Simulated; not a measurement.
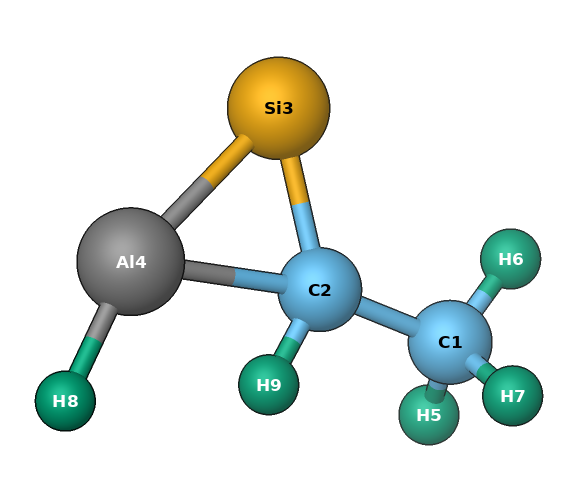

The atoms are numbered. The computed structure is the end point of a PBE0-D4/def2-TZVP optimisation. No frequency run is at hand to confirm it as a minimum.

Question: Which bond is the longest?

Answer: Si3–Al4, 2.297 Å.

Question: What is the dihedral angle C1–C2–Si3–Al4?

Answer: 180° in size, that is anti.

Timing: the PBE0-D4/def2-TZVP run behind this (9 atoms in its input) needed 36 s on 2 threads of Arm Neoverse V1. The host was shared, so the time is rough. The program was a development build.
